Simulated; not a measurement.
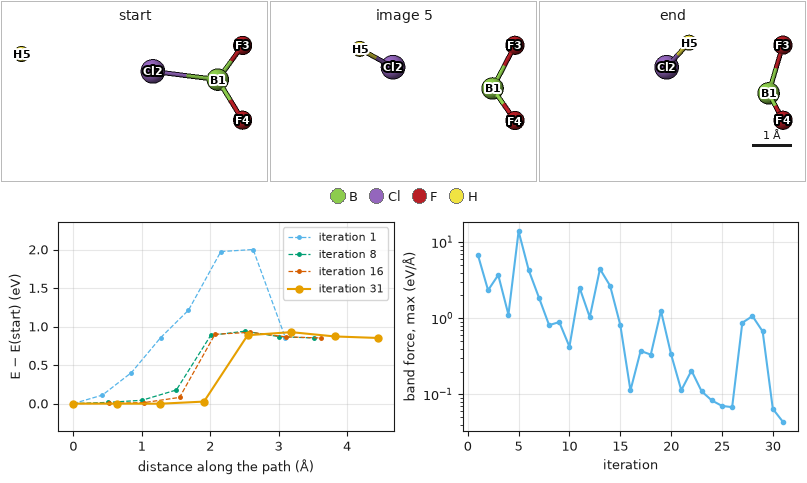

NEB run on BHClF2 (multiplicity 2), made up of BClF₂ and H. Images are numbered from 0 (start) to 7 (end). The plot follows the band through its iterations. The picture is a ball-and-stick view, seen at a tilt.

All numbers below come from UKS PBE/def2-SVP.

Input file:
```yaml
crystal:
  periodic: [false, false, false]
  atoms:
    - { symbol: B, position_ang: [0.0, 0.000593, -0.231495] }
    - { symbol: Cl, position_ang: [0.0, 0.00979, 1.522311] }
    - { symbol: F, position_ang: [1.14058, -0.002939, -0.902121] }
    - { symbol: F, position_ang: [-1.14058, -0.002939, -0.902121] }
    - { symbol: H, position_ang: [0.0, -0.004505, 5.083426] }
magnetization:
  spin_polarized: true
  initial_magnetization: 1
basis:
  gaussian: { orbitals: def2-SVP }
hamiltonian:
  xc: pbe
neb:
  order_check: false
  images: 6
  f_tol: 0.05
  max_iterations: 60
  climbing: false
  final_atoms:
    - { symbol: B, position_ang: [0.00491081, 0.27520292, -0.32219667] }
    - { symbol: Cl, position_ang: [-0.03445756, 0.88546173, 2.60038465] }
    - { symbol: F, position_ang: [1.15024635, -0.38696185, -0.26153053] }
    - { symbol: F, position_ang: [-1.14182235, -0.38656351, -0.30202264] }
    - { symbol: H, position_ang: [0.02112275, -0.38713929, 2.85536519] }
  initial_path:
    images:
      - { positions_ang: [[0.0, 0.000593, -0.231495], [0.0, 0.00979, 1.522311], [1.14058, -0.002939, -0.902121], [-1.14058, -0.002939, -0.902121], [0.0, -0.004505, 5.083426]] }
      - { positions_ang: [[0.0, 0.00032273, -0.16535355], [0.0, 0.00712481, 1.69022212], [1.1413, -0.00227295, -0.83294354], [-1.1413, -0.00227295, -0.83294354], [0.0, -0.00290165, 4.71101851]] }
      - { positions_ang: [[0.0, 5.246e-05, -0.0992121], [0.0, 0.00445963, 1.85813323], [1.14202, -0.0016069, -0.76376608], [-1.14202, -0.0016069, -0.76376608], [0.0, -0.00129829, 4.33861102]] }
      - { positions_ang: [[0.0, -0.00021782, -0.03307066], [0.0, 0.00179444, 2.02604435], [1.14274, -0.00094085, -0.69458861], [-1.14274, -0.00094085, -0.69458861], [0.0, 0.00030506, 3.96620353]] }
      - { positions_ang: [[0.00070154, 0.03901217, -0.04602804], [-0.00492251, 0.1268904, 2.18005487], [1.14412091, -0.05580125, -0.60307569], [-1.14291748, -0.05574435, -0.60886028], [0.00301754, -0.05435698, 3.64790913]] }
      - { positions_ang: [[0.00210463, 0.11774242, -0.13808425], [-0.01476752, 0.37974751, 2.3201648], [1.14616272, -0.16618812, -0.4892273], [-1.14255243, -0.1660174, -0.50658107], [0.00905261, -0.16528442, 3.38372782]] }
      - { positions_ang: [[0.00350772, 0.19647267, -0.23014046], [-0.02461254, 0.63260462, 2.46027472], [1.14820454, -0.27657499, -0.37537891], [-1.14218739, -0.27629045, -0.40430186], [0.01508768, -0.27621185, 3.1195465]] }
      - { positions_ang: [[0.00491081, 0.27520292, -0.32219667], [-0.03445756, 0.88546173, 2.60038465], [1.15024635, -0.38696185, -0.26153053], [-1.14182235, -0.38656351, -0.30202264], [0.02112275, -0.38713929, 2.85536519]] }
```

Run as
```bash
dft run input.yaml --threads 1 --pin off --max-ram 2048MiB --backend cpu --events-out ev --progress --plain --runs-dir out
```

How did the profile develop, and is the result final?

Answer. The run is converged, with reservations. The band converged in 31 iterations. The largest component of the band force went from 6.8 to 0.044 eV/Å. No image climbed, so unless symmetry puts the highest image on the saddle point, the true maximum along this path can be higher. The first iteration put the highest image at 2.00 eV. Forward barrier 0.93 eV, backward barrier 0.08 eV, with image 5 at the top; the reaction energy is +0.85 eV.

Limits of the set-up: the start holds two separate molecules, 3.6 Å apart at their closest, whose relative position is a soft coordinate and is computed without a dispersion correction.

Cost: 6.8 min on 1 thread of Arm Neoverse V1, with other jobs on the host, peak memory 0.12 GiB.
